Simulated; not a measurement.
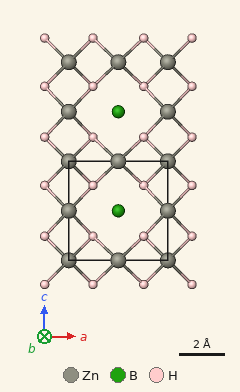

This is the input geometry for a relaxation of a crystal of Zn$_{3}$BH$_{4}$ (a generated structure, set up in P-43m) (coarse preliminary run). A ball-and-stick model of the cell of the calculation, repeated 1 × 1 × 2 with one cell outlined, seen along the b axis.

These are results of DFT PBE, scalar-relativistic, plane waves, PAW, not measurements.

Input file:
```yaml
crystal:
  lattice:
    - [4.42040623, 0.0, 0.0]
    - [0.0, 4.42040623, 0.0]
    - [0.0, 0.0, 4.42040623]
  atoms:
    - { symbol: Zn, position: [0.0, 0.0, 0.5] }
    - { symbol: Zn, position: [0.0, 0.5, 0.0] }
    - { symbol: Zn, position: [0.5, 0.0, 0.0] }
    - { symbol: B, position: [0.5, 0.5, 0.5] }
    - { symbol: H, position: [0.75633473, 0.75633473, 0.24366527] }
    - { symbol: H, position: [0.75633473, 0.24366527, 0.75633473] }
    - { symbol: H, position: [0.24366527, 0.75633473, 0.75633473] }
    - { symbol: H, position: [0.24366527, 0.24366527, 0.24366527] }
basis:
  ecutwfc: 420
kpoints:
  mp_grid: { grid: [4, 4, 4] }
hamiltonian:
  xc: pbe
scf:
  occupations: { method: gaussian, width: 0.1 }
  lower_state_search: "off"
output:
  forces: true
  stress: true
  eigenvalues: true
relax:
  adjacent_minimum: "off"
  f_tol: 0.04
  max_steps: 70
  cell: { stress_tol: 0.4 }
```

Command:
```bash
dft run input.yaml --threads 1 --pin off --max-ram 2048MiB --backend cpu --events-out ev --progress --plain --runs-dir out
```

Question: Where does the relaxation end?

Answer: After 7 accepted moves (9 points after the start) the energy has fallen by 454 meV per atom. The largest force component goes from 0.17 to 0.0025 eV/Å. The pressure goes from −4.44 to 0.02 GPa. The line search rejected the trial step at point 5 of the run, counted from 0. At 1 point the geometry stayed and the basis and grid were re-selected for the new cell (energy shift of 1.2 meV per atom at most each time). The largest moves relative to the cell, 0.79 Å, are those of H5, H6, H7 and H8. H8 goes along [1 1 1]. B and Zn stay in place. The drawn cell changes as follows: a = b = c 4.420 → 4.568 Å (+3.3 %); the volume changes by +10.4 %. Near-neighbour distances that change, for instance: B4–H5 1.963 → 1.235 Å, Zn1–H5 1.898 → 2.333 Å. New near contacts form: B4–H5 (1.96 → 1.24 Å), B4–H6 (1.96 → 1.24 Å), B4–H7 (1.96 → 1.24 Å), B4–H8 (1.96 → 1.24 Å). The space group stays P-43m (No. 215).

Final geometry:

```
Zn B H
1.0
     4.56819    0.00000    0.00000
     0.00000    4.56819    0.00000
     0.00000    0.00000    4.56819
Zn B H
3 1 4
Direct
  0.00000 0.00000 0.50000
  0.00000 0.50000 0.00000
  0.50000 0.00000 0.00000
  0.50000 0.50000 0.50000
  0.65615 0.65615 0.34385
  0.65615 0.34385 0.65615
  0.34385 0.65615 0.65615
  0.34385 0.34385 0.34385
```

After the run, drawn alike:

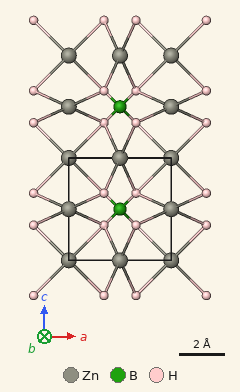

The PBE cell relaxation behind this (8 atoms in its input) took 37 s on one thread of Arm Neoverse V2, with a peak memory of 0.32 GiB. The host was shared, so the time is rough. The program was a development build.
